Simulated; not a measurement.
# Geometry relaxation of C₄H₁₂GaO (part 2 of 2)

C₄H₁₂GaO, multiplicity 2; UKS PBE0-D4/def2-SVP. The input holds or restrains some coordinates.

Geometry of the input (Å):
```
H  0.6817  -1.1709  0.0846
C  -0.3734  -1.7203  0.9616
Ga -0.8011  0.2193  0.4025
C  -2.0688  0.4623  -1.1725
C  -0.3228  1.6838  1.7333
O  1.0838  -0.3181  -0.5080
C  2.2886  -0.4814  -1.2091
H  0.0867  -1.9993  1.9098
H  -0.7884  -2.6054  0.4792
H  -1.7146  1.2633  -1.8278
H  -2.1364  -0.4508  -1.7703
H  -3.0805  0.7272  -0.8559
H  -0.1178  2.6265  1.2170
H  -1.1284  1.8738  2.4476
H  0.5701  1.4156  2.3053
H  2.1911  -1.2473  -1.9854
H  3.1029  -0.7519  -0.5292
H  2.5273  0.4734  -1.6826
```

**Trajectory as extended XYZ, continued**
```
18
Properties=species:S:1:pos:R:3:forces:R:3 step=4 energy=-58741.26690
H     0.7443   -1.1871    0.1504    0.9434   0.9845  -0.9596
C    -0.3899   -1.6614    0.9706   -0.6623  -0.2644   0.4642
Ga   -0.7583    0.2586    0.3705    0.0542  -0.0650  -0.0566
C    -2.0019    0.4534   -1.1440   -0.0357   0.0243  -0.0578
C    -0.3526    1.6445    1.7050   -0.0159   0.0688   0.0421
O     1.1629   -0.3292   -0.4231   -0.3724  -0.6214   0.5720
C     2.2767   -0.4846   -1.2452    0.0868  -0.0037  -0.0354
H    -0.0105   -1.9147    1.9716    0.0028  -0.0298   0.0351
H    -0.8439   -2.5382    0.4843   -0.0103  -0.0214   0.0043
H    -1.6997    1.2878   -1.7975    0.0080   0.0006   0.0214
H    -2.0512   -0.4579   -1.7592    0.0081  -0.0063   0.0228
H    -3.0211    0.6762   -0.7864    0.0224  -0.0134   0.0042
H    -0.1277    2.6103    1.2256   -0.0018  -0.0034  -0.0093
H    -1.2167    1.8048    2.3710    0.0025  -0.0042  -0.0040
H     0.5073    1.3643    2.3318   -0.0009  -0.0201  -0.0132
H     2.1160   -1.2258   -2.0491   -0.0300   0.0080   0.0053
H     3.1625   -0.7864   -0.6591    0.0309  -0.0142  -0.0367
H     2.5040    0.4853   -1.7171   -0.0298  -0.0189   0.0012
18
Properties=species:S:1:pos:R:3:forces:R:3 step=5 energy=-58741.27514
H     0.7842   -1.1824    0.2390    1.0099   0.9465  -0.8647
C    -0.3942   -1.6554    0.9952   -0.7153  -0.2573   0.4609
Ga   -0.7262    0.2649    0.3681    0.0976  -0.0634  -0.0210
C    -1.9450    0.4429   -1.1724   -0.0869   0.0254  -0.1141
C    -0.3732    1.6524    1.7177   -0.0559   0.0981   0.1025
O     1.2548   -0.3113   -0.2707    0.3809  -0.6375  -0.2565
C     2.2483   -0.4882   -1.2768   -0.1720  -0.2866   0.3610
H    -0.0705   -1.9092    2.0170   -0.0042  -0.0232  -0.0215
H    -0.8342   -2.5271    0.4888   -0.0091  -0.0523   0.0017
H    -1.6805    1.2996   -1.8151    0.0349  -0.0256   0.0561
H    -1.9628   -0.4597   -1.8041    0.0265   0.0139   0.0457
H    -2.9779    0.6204   -0.8211    0.0917  -0.0291   0.0124
H    -0.1470    2.6305    1.2641   -0.0047  -0.0266  -0.0467
H    -1.2553    1.7961    2.3655    0.0161  -0.0187  -0.0295
H     0.4718    1.3778    2.3673    0.0015  -0.0384  -0.0331
H     1.9394   -1.1740   -2.1060   -0.0072   0.2567   0.4561
H     3.2022   -0.8732   -0.8313   -0.5256   0.1541  -0.1903
H     2.4661    0.4957   -1.7252   -0.0780  -0.0360   0.0809
18
Properties=species:S:1:pos:R:3:forces:R:3 step=6 energy=-58741.31047
H     0.8018   -1.1678    0.2597    0.9966   0.9256  -0.8193
C    -0.3807   -1.6561    0.9995   -0.6927  -0.2968   0.4977
Ga   -0.7055    0.2676    0.3812    0.0490  -0.0588  -0.0431
C    -1.8942    0.4362   -1.1838   -0.0746   0.0268  -0.0966
C    -0.3894    1.6631    1.7320   -0.0309   0.0603   0.0837
O     1.2846   -0.2966   -0.2385   -0.1037  -0.5420   0.2809
C     2.2018   -0.4903   -1.2833    0.1201  -0.4118  -0.0464
H    -0.0645   -1.9197    2.0225   -0.0148  -0.0102  -0.0599
H    -0.8129   -2.5266    0.4824   -0.0018  -0.0193   0.0053
H    -1.6283    1.3033   -1.8122    0.0133  -0.0389   0.0502
H    -1.8852   -0.4630   -1.8212    0.0209   0.0320   0.0472
H    -2.9352    0.5941   -0.8469    0.0931  -0.0233  -0.0097
H    -0.1660    2.6396    1.2730   -0.0061  -0.0322  -0.0282
H    -1.2817    1.7998    2.3676    0.0319  -0.0189  -0.0358
H     0.4515    1.3958    2.3904   -0.0112  -0.0142  -0.0243
H     1.8144   -1.1534   -2.0999    0.1289   0.2776   0.4093
H     3.1632   -0.9199   -0.8949   -0.5145   0.1970  -0.2254
H     2.4263    0.4938   -1.7274   -0.0032  -0.0528   0.0145
18
Properties=species:S:1:pos:R:3:forces:R:3 step=7 energy=-58741.35829
H     0.8258   -1.1336    0.3263    0.9903   0.8619  -0.6851
C    -0.3701   -1.6616    1.0156   -0.7168  -0.2738   0.3592
Ga   -0.6743    0.2705    0.3836    0.0623  -0.1103   0.0813
C    -1.8049    0.4258   -1.2209   -0.0496   0.0234  -0.0509
C    -0.3947    1.6577    1.7488   -0.0506   0.0356   0.0295
O     1.3353   -0.2595   -0.1390   -0.2637  -0.5090   0.2197
C     2.1050   -0.4773   -1.2888    0.2317  -0.1627   0.0153
H    -0.0799   -1.9346    2.0421   -0.0046  -0.0030  -0.0058
H    -0.7750   -2.5332    0.4775   -0.0002  -0.0047   0.0099
H    -1.5275    1.2929   -1.8414    0.0215  -0.0147   0.0073
H    -1.7766   -0.4772   -1.8494    0.0273   0.0055   0.0015
H    -2.8519    0.5784   -0.9080    0.0197  -0.0098  -0.0095
H    -0.1736    2.6328    1.2867    0.0042  -0.0044   0.0013
H    -1.2951    1.7850    2.3718    0.0071   0.0030  -0.0028
H     0.4418    1.3922    2.4130   -0.0094  -0.0045  -0.0232
H     1.6230   -1.1275   -2.0480   -0.0595   0.1032   0.1831
H     3.0810   -0.9281   -1.0121   -0.1814   0.0530  -0.1045
H     2.3118    0.4971   -1.7576   -0.0282   0.0114  -0.0263
18
Properties=species:S:1:pos:R:3:forces:R:3 step=8 energy=-58741.38696
H     0.8648   -1.0933    0.3854    1.0655   0.8617  -0.6972
C    -0.3441   -1.6610    1.0182   -0.7632  -0.2900   0.3697
Ga   -0.6740    0.2672    0.4098    0.1427  -0.0765   0.0218
C    -1.7392    0.4234   -1.2398    0.0037  -0.0233  -0.0358
C    -0.4223    1.6642    1.7671   -0.0138   0.0191   0.0491
O     1.3997   -0.2305   -0.0725   -0.3589  -0.4684   0.1725
C     2.0411   -0.4835   -1.2977   -0.0596  -0.2314   0.0752
H    -0.0862   -1.9474    2.0499    0.0155   0.0094  -0.0173
H    -0.7163   -2.5311    0.4541    0.0253   0.0141  -0.0046
H    -1.4492    1.3021   -1.8367    0.0185   0.0017   0.0032
H    -1.6560   -0.4731   -1.8732   -0.0076   0.0160  -0.0085
H    -2.8025    0.5494   -0.9743    0.0191  -0.0169  -0.0137
H    -0.2095    2.6393    1.3010   -0.0036  -0.0170  -0.0079
H    -1.3185    1.7857    2.3963    0.0003  -0.0048   0.0032
H     0.4228    1.4039    2.4222   -0.0140   0.0171   0.0092
H     1.4326   -1.1014   -1.9925    0.0746   0.1231   0.1491
H     3.0096   -0.9928   -1.1268   -0.1251   0.0378  -0.0610
H     2.2473    0.4786   -1.7904   -0.0194   0.0282  -0.0069
18
Properties=species:S:1:pos:R:3:forces:R:3 step=9 energy=-58741.40124
H     0.8904   -1.0603    0.4254    1.0776   0.8698  -0.6327
C    -0.3251   -1.6422    1.0321   -0.6559  -0.4205   0.3311
Ga   -0.6374    0.2848    0.4327   -0.0229  -0.1152   0.0015
C    -1.6367    0.4138   -1.2656   -0.0320   0.0514   0.0260
C    -0.4566    1.6721    1.8138    0.0172   0.0273  -0.0470
O     1.4308   -0.2031   -0.0364   -0.1681  -0.6700  -0.1620
C     1.9494   -0.5036   -1.3209   -0.1554  -0.1430   0.1214
H    -0.0546   -1.9442    2.0563   -0.0274   0.0095  -0.0120
H    -0.6468   -2.5155    0.4385    0.0047   0.0754   0.0507
H    -1.3394    1.3043   -1.8411   -0.0088   0.0044  -0.0226
H    -1.5173   -0.4732   -1.9075    0.0401   0.0138   0.0412
H    -2.7132    0.5150   -1.0429    0.0451   0.0063  -0.0216
H    -0.2563    2.6475    1.3435   -0.0050   0.0237   0.0364
H    -1.3698    1.7735    2.4216   -0.0016  -0.0159  -0.0195
H     0.3805    1.4375    2.4890   -0.0206  -0.0033  -0.0093
H     1.2377   -1.0869   -1.9528    0.2165   0.1892   0.2590
H     2.9057   -1.0652   -1.2464   -0.2769   0.1022   0.0448
H     2.1585    0.4455   -1.8391   -0.0266  -0.0050   0.0147
18
Properties=species:S:1:pos:R:3:forces:R:3 step=10 energy=-58741.41188
H     0.9200   -1.0680    0.4399    1.0545   0.8758  -0.6778
C    -0.2851   -1.6562    1.0611   -0.7955  -0.3782   0.3544
Ga   -0.6191    0.2631    0.4490    0.0130   0.1068  -0.0499
C    -1.5756    0.4325   -1.2712   -0.0635  -0.0845   0.0335
C    -0.4797    1.6723    1.8145    0.0119  -0.0412   0.0360
O     1.4372   -0.2074   -0.0420   -0.1835  -0.5951  -0.0021
C     1.8946   -0.5041   -1.3468   -0.0934  -0.1705   0.1707
H    -0.0367   -1.9455    2.0944    0.0129   0.0130  -0.0297
H    -0.6288   -2.5295    0.4815    0.0432   0.0400   0.0308
H    -1.2708    1.3294   -1.8334    0.0295  -0.0017   0.0349
H    -1.4232   -0.4494   -1.9128   -0.0174   0.0239  -0.0152
H    -2.6598    0.5201   -1.0823    0.0470  -0.0053  -0.0261
H    -0.2801    2.6539    1.3568   -0.0095  -0.0203  -0.0138
H    -1.4127    1.7575    2.3951    0.0158   0.0019   0.0023
H     0.3389    1.4462    2.5149   -0.0238   0.0181   0.0122
H     1.1441   -1.0670   -1.9434    0.1637   0.1265   0.1250
H     2.8344   -1.0921   -1.3084   -0.1885   0.1065  -0.0031
H     2.1025    0.4442   -1.8669   -0.0163  -0.0156   0.0179
18
Properties=species:S:1:pos:R:3:forces:R:3 step=11 energy=-58741.41673
H     0.9273   -1.0655    0.4380    1.0324   0.8498  -0.6891
C    -0.2822   -1.6421    1.0616   -0.7020  -0.3256   0.3803
Ga   -0.6015    0.2775    0.4427   -0.0616  -0.0173   0.0204
C    -1.5674    0.4255   -1.2733    0.0354  -0.0051   0.0027
C    -0.4872    1.6711    1.8266    0.0249  -0.0077  -0.0183
O     1.4504   -0.2134   -0.0523   -0.3091  -0.4606   0.3112
C     1.8858   -0.5120   -1.3549   -0.0506   0.0332   0.1031
H    -0.0281   -1.9257    2.0942    0.0048   0.0003   0.0098
H    -0.6159   -2.5195    0.4872   -0.0048  -0.0162  -0.0150
H    -1.2537    1.3228   -1.8294   -0.0017   0.0085  -0.0157
H    -1.4127   -0.4535   -1.9179   -0.0016   0.0089   0.0036
H    -2.6507    0.5168   -1.0926    0.0036   0.0018   0.0106
H    -0.2894    2.6566    1.3774   -0.0003   0.0081   0.0046
H    -1.4297    1.7461    2.3925   -0.0011  -0.0098  -0.0096
H     0.3199    1.4490    2.5408   -0.0023   0.0019   0.0022
H     1.1229   -1.0503   -1.9402   -0.0445  -0.0350  -0.0699
H     2.8044   -1.1175   -1.3280    0.0710  -0.0360  -0.0180
H     2.1079    0.4337   -1.8725    0.0075   0.0008  -0.0130
18
Properties=species:S:1:pos:R:3:forces:R:3 step=12 energy=-58741.41671 accepted=F
H     0.9293   -1.0394    0.4414    1.0278   0.8783  -0.7024
C    -0.2748   -1.6360    1.0566   -0.6982  -0.3014   0.3995
Ga   -0.6226    0.2792    0.4468   -0.0214  -0.0296  -0.0414
C    -1.5710    0.4268   -1.2789    0.0326  -0.0078   0.0069
C    -0.4899    1.6636    1.8357    0.0135   0.0094  -0.0076
O     1.4413   -0.1875   -0.0608   -0.3306  -0.4938   0.4070
C     1.8790   -0.5154   -1.3536   -0.0511   0.0191   0.0843
H    -0.0199   -1.9145    2.0901    0.0069  -0.0151   0.0144
H    -0.5889   -2.5174    0.4787   -0.0066  -0.0354  -0.0251
H    -1.2336    1.3124   -1.8392    0.0033   0.0235  -0.0155
H    -1.4202   -0.4599   -1.9138    0.0003   0.0017   0.0100
H    -2.6549    0.5377   -1.1181   -0.0169   0.0036   0.0181
H    -0.2881    2.6502    1.3909   -0.0041   0.0108   0.0020
H    -1.4251    1.7424    2.4125   -0.0097  -0.0053  -0.0051
H     0.3229    1.4307    2.5397    0.0007  -0.0019   0.0031
H     1.1176   -1.0677   -1.9273   -0.0553  -0.0347  -0.0858
H     2.7953   -1.1226   -1.3088    0.0940  -0.0362  -0.0325
H     2.1035    0.4172   -1.8920    0.0147   0.0147  -0.0299
18
Properties=species:S:1:pos:R:3:forces:R:3 step=13 energy=-58741.41789
H     0.9265   -1.0561    0.4398    1.0415   0.8766  -0.6737
C    -0.2783   -1.6418    1.0639   -0.7104  -0.3422   0.3612
Ga   -0.6137    0.2744    0.4460   -0.0059  -0.0033   0.0019
C    -1.5641    0.4283   -1.2770    0.0071  -0.0020   0.0057
C    -0.4883    1.6676    1.8280    0.0010   0.0002  -0.0059
O     1.4453   -0.2021   -0.0518   -0.3111  -0.5329   0.2858
C     1.8778   -0.5135   -1.3525   -0.0200   0.0062   0.0464
H    -0.0181   -1.9237    2.0956    0.0006   0.0041   0.0010
H    -0.6002   -2.5226    0.4870    0.0000  -0.0034  -0.0005
H    -1.2406    1.3226   -1.8329    0.0005   0.0008   0.0007
H    -1.4120   -0.4525   -1.9195   -0.0015   0.0027   0.0023
H    -2.6478    0.5276   -1.1029   -0.0018   0.0027  -0.0012
H    -0.2898    2.6535    1.3797   -0.0021   0.0003   0.0009
H    -1.4294    1.7433    2.3958   -0.0038   0.0019   0.0033
H     0.3197    1.4432    2.5404   -0.0023  -0.0031  -0.0021
H     1.1133   -1.0553   -1.9368   -0.0049  -0.0038  -0.0104
H     2.7979   -1.1204   -1.3239    0.0102  -0.0068  -0.0068
H     2.1018    0.4271   -1.8788    0.0029   0.0021  -0.0084
18
Properties=species:S:1:pos:R:3:forces:R:3 step=14 energy=-58741.41812
H     0.9332   -1.0484    0.4434    1.0366   0.8901  -0.6833
C    -0.2709   -1.6396    1.0637   -0.7123  -0.3433   0.3649
Ga   -0.6170    0.2743    0.4475    0.0007  -0.0078  -0.0091
C    -1.5610    0.4324   -1.2780    0.0011  -0.0022  -0.0019
C    -0.4953    1.6653    1.8312    0.0022   0.0024   0.0027
O     1.4480   -0.1955   -0.0542   -0.3247  -0.5455   0.3125
C     1.8724   -0.5184   -1.3542   -0.0038  -0.0030   0.0093
H    -0.0116   -1.9177    2.0966    0.0008  -0.0011   0.0000
H    -0.5838   -2.5236    0.4864    0.0025   0.0017   0.0017
H    -1.2262    1.3224   -1.8342    0.0002  -0.0004   0.0021
H    -1.4137   -0.4509   -1.9180   -0.0021   0.0009  -0.0008
H    -2.6447    0.5425   -1.1103    0.0013   0.0023   0.0022
H    -0.2976    2.6526    1.3856   -0.0012  -0.0008  -0.0003
H    -1.4364    1.7390    2.3996   -0.0015  -0.0009  -0.0005
H     0.3127    1.4392    2.5430   -0.0002   0.0018   0.0022
H     1.1030   -1.0614   -1.9319    0.0037   0.0038   0.0039
H     2.7907   -1.1292   -1.3267   -0.0037   0.0019  -0.0029
H     2.0981    0.4170   -1.8892    0.0004   0.0001  -0.0026
```

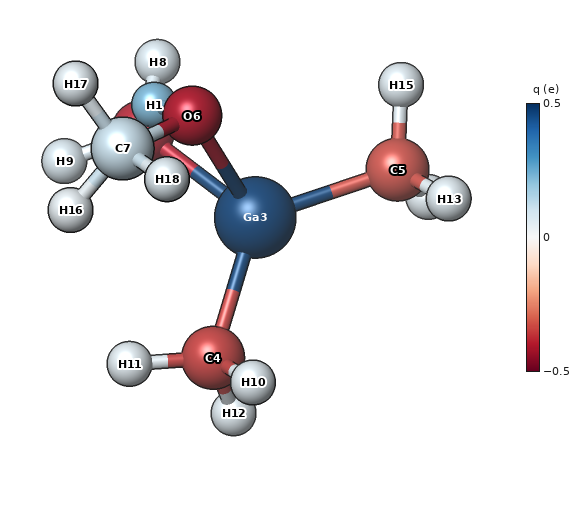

Mulliken charges, as the colour of each atom (ball-and-stick view, seen at a tilt; atoms are numbered from 1 in the order of the input; Mulliken charges depend strongly on the basis). By element: H +0.04 to +0.23, C −0.40 to +0.11, Ga +0.47 and O −0.41 e.

**Key numbers**

```tsv
quantity	value
outcome	converged under the restraints of the input
total energy	−58741.4182 eV
mean-field energy	−58741.0853 eV
dispersion energy	−0.3328 eV
⟨S²⟩	0.755
SCF solution under orbital rotations	stable
largest force (length of the vector) at the end, held atoms and coordinates included	1.528 eV/Å
dipole moment	1.62 D
wall time	21 s (CPU time 42 s)
peak memory	0.98 GiB
```

Hardware used: one NVIDIA H100 GPU, with 4 threads of AMD EPYC 7R13. The host and GPU were shared, and the program was a development build.
